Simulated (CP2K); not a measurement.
# BSiNH4O (SMILES NB1O[SiH2]1) at PM6

Aim: the vertical electron affinity of BSiNH4O at PM6, from 2 runs. 

The calculation is run with CP2K 2026.2.

3 further runs of the same task are left out: 1 that didn't finish, 2 set aside as unsound or not needed.

### 1 Starting point

BSiNH4O: 8 atoms, total charge 0, spin state singlet. SMILES: `NB1O[SiH2]1`. The coordinates come from a GFN2-xTB relaxation.

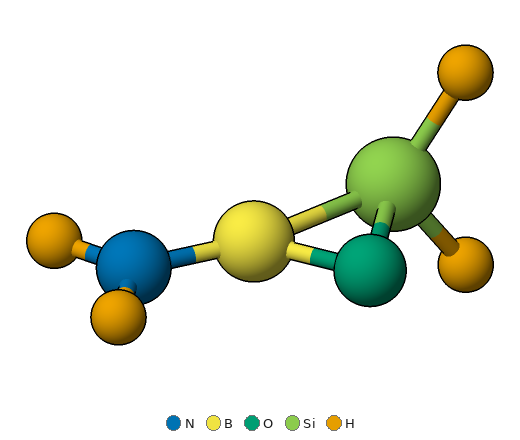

Viewed from a chosen angle; nitrogen blue, boron yellow, oxygen teal, silicon green, hydrogen amber.

### 2 Energy and gradient at PM6

Input file job.inp:

```
&GLOBAL
   PROJECT job
   RUN_TYPE ENERGY_FORCE
   PRINT_LEVEL MEDIUM
&END GLOBAL
&FORCE_EVAL
   METHOD QS
   &DFT
      &QS
         METHOD PM6
         EPS_DEFAULT 1.0E-10
         &SE
            &COULOMB
               CUTOFF [angstrom] 50
               RC_RANGE [angstrom] 0
            &END COULOMB
            &EXCHANGE
               CUTOFF [angstrom] 50
               RC_RANGE [angstrom] 0
            &END EXCHANGE
         &END SE
      &END QS
      &POISSON
         PERIODIC NONE
         POISSON_SOLVER ANALYTIC
      &END POISSON
      &SCF
         SCF_GUESS ATOMIC
         EPS_SCF 1.0E-07
         MAX_SCF 100
         ADDED_MOS 8
         &DIAGONALIZATION
            ALGORITHM STANDARD
         &END DIAGONALIZATION
         &MIXING
            METHOD DIRECT_P_MIXING
            ALPHA 0.4
         &END MIXING
      &END SCF
      &PRINT
         &MOMENTS
            PERIODIC F
            REFERENCE COM
            MAX_MOMENT 1
         &END MOMENTS
         &MO ON
            ENERGIES T
            OCCUPATION_NUMBERS T
            NDIGITS 6
            &EACH
               QS_SCF 0
            &END EACH
            ADD_LAST NUMERIC
         &END MO
         &HIRSHFELD OFF
         &END HIRSHFELD
      &END PRINT
   &END DFT
   &SUBSYS
      &CELL
         ABC 10.7 12.9 10.4
         PERIODIC NONE
      &END CELL
      &COORD
         N      4.421730     8.068920     4.871125
         B      4.888160     6.830940     5.267565
         O      5.492860     6.399610     6.412895
         Si     5.353270     5.016710     5.353875
         H      3.987630     8.262670     3.987105
         H      4.493390     8.877090     5.467285
         H      6.712370     4.532350     5.124165
         H      4.558430     4.022910     6.071215
      &END COORD
   &END SUBSYS
   &PRINT
      &FORCES ON
      &END FORCES
   &END PRINT
&END FORCE_EVAL
```

Run with:

```bash
$ OMP_NUM_THREADS=1 cp2k.psmp job.inp > job.out
```

The log of the run:

```text
CP2K| version string:                                       CP2K version 2026.2
[...]
 GLOBAL| Method name                                                        CP2K
[...]
 GLOBAL| Run type                                                   ENERGY_FORCE
[...]
                             - Atoms:                                          8
[...]
                             - Spherical basis functions:                     25
[...]
 Number of electrons:                                                         22
[...]
     1 P_Mix/Diag. 0.40E+00    0.0     0.74065036       -18.6339637633 -1.86E+01
[...]
    25 DIIS/Diag.  0.31E-07    0.0     0.00000004       -24.0004065596 -4.62E-14
  *** SCF run converged in    25 steps ***
  Core-core repulsion energy [eV]:                           1102.62842513456599
  Core Hamiltonian energy [eV]:                             -1062.96023672303363
  Two-electron integral energy [eV]:                        -1385.50492803396742
  Electronic energy [eV]:                                   -1755.71270074001723
  Total energy [eV]:                                         -653.08427560545147
  Atomic reference energy [eV]:                               652.13648075603601
  Heat of formation [kcal/mol]:                               -21.85667019147088
[...]
 SE_DIPOLE| Moment [Debye]          1.21971471      -0.32819169       2.59723594
 SE_DIPOLE| Derivative [a.u.]       0.00000000       0.00000000       0.00000000
 ENERGY| Total FORCE_EVAL ( QS ) energy [hartree]            -24.000406559554591
 FORCES| Atomic forces [hartree/bohr]
 FORCES|   Atom     x               y               z               |f|
 FORCES|      1 -4.25762995E-03  2.14032205E-02  1.77307007E-03   2.18944979E-02
 FORCES|      2 -2.79489479E-02  3.13457191E-02 -4.66863675E-02   6.27958176E-02
 FORCES|      3  1.61662645E-02  3.11615560E-04  3.69810721E-02   4.03614285E-02
 FORCES|      4  1.71671938E-02 -3.34597094E-02  2.08558463E-02   4.30026862E-02
 FORCES|      5  2.99922696E-03 -5.90272381E-03  3.64694115E-03   7.55894771E-03
 FORCES|      6  2.91921454E-04 -2.68915411E-03 -7.74085356E-04   2.81353445E-03
 FORCES|      7  1.71823432E-04 -4.94640664E-03 -8.94906374E-03   1.02265441E-02
 FORCES|      8 -4.58985222E-03 -6.06256115E-03 -6.84741306E-03   1.02327150E-02
 FORCES| Sum    -9.02056208E-17 -2.77555756E-16  4.44089210E-16
 FORCES| Total atomic force                                       5.31403310E-16
[...]
```

Run time: 0.24 s. Hardware: 1 thread of Arm Neoverse V2, shared host.

### 3 The doublet anion at the same level

Input file gas.inp:

```
&GLOBAL
  PROJECT_NAME gas
  RUN_TYPE ENERGY_FORCE
  PRINT_LEVEL MEDIUM
&END GLOBAL

&FORCE_EVAL
  METHOD Quickstep
  &DFT
    CHARGE -1
    MULTIPLICITY 2
    SPIN_POLARIZED T
    &QS
      METHOD PM6
      EPS_DEFAULT 1.0E-10
      &SE
        &COULOMB
          CUTOFF [angstrom] 50
          RC_RANGE [angstrom] 0
        &END COULOMB
        &EXCHANGE
          CUTOFF [angstrom] 50
          RC_RANGE [angstrom] 0
        &END EXCHANGE
      &END SE
    &END QS
    &POISSON
      PERIODIC NONE
      POISSON_SOLVER ANALYTIC
    &END POISSON
    &SCF
      SCF_GUESS ATOMIC
      EPS_SCF 1.0E-07
      MAX_SCF 40
      &OT ON
        MINIMIZER CG
        PRECONDITIONER FULL_ALL
      &END OT
      &OUTER_SCF
        EPS_SCF 1.0E-07
        MAX_SCF 8
      &END OUTER_SCF
    &END SCF
    &PRINT
      &MOMENTS
        PERIODIC F
        REFERENCE COM
        MAX_MOMENT 1
      &END MOMENTS
      &MO_CUBES
        NLUMO 1
        NHOMO -1
        WRITE_CUBE F
      &END MO_CUBES
      &HIRSHFELD OFF
      &END HIRSHFELD
    &END PRINT
  &END DFT
  &SUBSYS
    &CELL
      ABC [angstrom] 10.7 12.9 10.4
      PERIODIC NONE
    &END CELL
    &COORD
      N      4.421730     8.068920     4.871125
      B      4.888160     6.830940     5.267565
      O      5.492860     6.399610     6.412895
      Si     5.353270     5.016710     5.353875
      H      3.987630     8.262670     3.987105
      H      4.493390     8.877090     5.467285
      H      6.712370     4.532350     5.124165
      H      4.558430     4.022910     6.071215
    &END COORD
  &END SUBSYS
  &PRINT
    &FORCES ON
    &END FORCES
  &END PRINT
&END FORCE_EVAL
```

Run with:

```bash
$ OMP_NUM_THREADS=1 cp2k.psmp -i gas.inp > gas.out 2>&1
```

The log of the run:

```text
CP2K| version string:                                       CP2K version 2026.2
[...]
 GLOBAL| Method name                                                        CP2K
[...]
 GLOBAL| Run type                                                   ENERGY_FORCE
[...]
                             - Atoms:                                          8
[...]
                             - Spherical basis functions:                     25
[...]
 Number of electrons:                                                         12
[...]
     1 OT CG       0.15E+00    0.0     0.16001033       -19.8478432900 -1.98E+01
[...]
    19 OT CG       0.11E+01    0.0     0.00000008       -24.0279680067 -1.15E-11
  *** SCF run converged in    19 steps ***
  Core-core repulsion energy [eV]:                           1102.62842513456599
  Core Hamiltonian energy [eV]:                             -1086.37874387381680
  Two-electron integral energy [eV]:                        -1340.16788397092478
  Electronic energy [eV]:                                   -1756.46268585927942
  Total energy [eV]:                                         -653.83426072471332
  Atomic reference energy [eV]:                               652.13648075603601
  Heat of formation [kcal/mol]:                               -39.15173927770773
[...]
 SE_DIPOLE| Moment [Debye]          1.16337709      -4.55581858       0.20331023
 SE_DIPOLE| Derivative [a.u.]       0.00000000       0.00000000       0.00000000
 *** WARNING in qs_scf_post_se.F:140 :: Printing of MO cube files not ***
 *** implemented for Semi-Empirical method.                           ***
 ENERGY| Total FORCE_EVAL ( QS ) energy [hartree]            -24.027968006751284
 FORCES| Atomic forces [hartree/bohr]
 FORCES|   Atom     x               y               z               |f|
 FORCES|      1 -6.38108766E-03  3.99682269E-02  6.91080761E-03   4.10601595E-02
 FORCES|      2 -2.63693922E-02  1.93043438E-02 -4.96036531E-02   5.94013883E-02
 FORCES|      3  1.98222592E-02  2.07032553E-02  5.62627259E-02   6.31430207E-02
 FORCES|      4  2.96300221E-03 -5.76115138E-02 -2.43745718E-02   6.26257587E-02
 FORCES|      5  5.01336404E-03 -9.17478585E-03  6.47124694E-03   1.22958347E-02
 FORCES|      6 -9.43685575E-04 -2.53300334E-03 -3.49531058E-03   4.41857946E-03
 FORCES|      7  7.04472374E-03 -4.36471570E-03  2.09576440E-03   8.54816379E-03
 FORCES|      8 -1.14918371E-03 -6.29180731E-03  5.73299068E-03   8.58921676E-03
 FORCES| Sum     6.93889390E-18 -9.15933995E-16  3.74700271E-16
 FORCES| Total atomic force                                       9.89638078E-16
[...]
```

Run time: 1.1 s. Hardware: 1 thread of Arm Neoverse V2, shared host.

### 4 Summary of results

Level: PM6.

```
                                                  quantity           value
                             singlet BSiNH4O: total energy    -24.00041 Eh
                            singlet BSiNH4O: dipole moment          2.89 D
                              singlet BSiNH4O: HOMO energy        -8.21 eV
                              singlet BSiNH4O: LUMO energy        -0.54 eV
                            singlet BSiNH4O: HOMO–LUMO gap         7.66 eV
singlet BSiNH4O: heat of formation at this unrelaxed shape  -21.9 kcal/mol
                 singlet BSiNH4O: largest force on an atom      3.229 eV/Å
                               doublet anion: total energy    -24.02797 Eh
  doublet anion: heat of formation at this unrelaxed shape  -39.2 kcal/mol
                   doublet anion: largest force on an atom      3.247 eV/Å
         vertical electron affinity (to the doublet anion)        0.750 eV
```

**Reading.** At fixed nuclei the extra electron is bound by 0.75 eV (17.3 kcal/mol). The largest force (singlet BSiNH4O) is 3.23 eV/Å: the shape isn't a stationary point for this species at this level. A minimal valence basis can't be trusted even for the sign of an electron affinity.
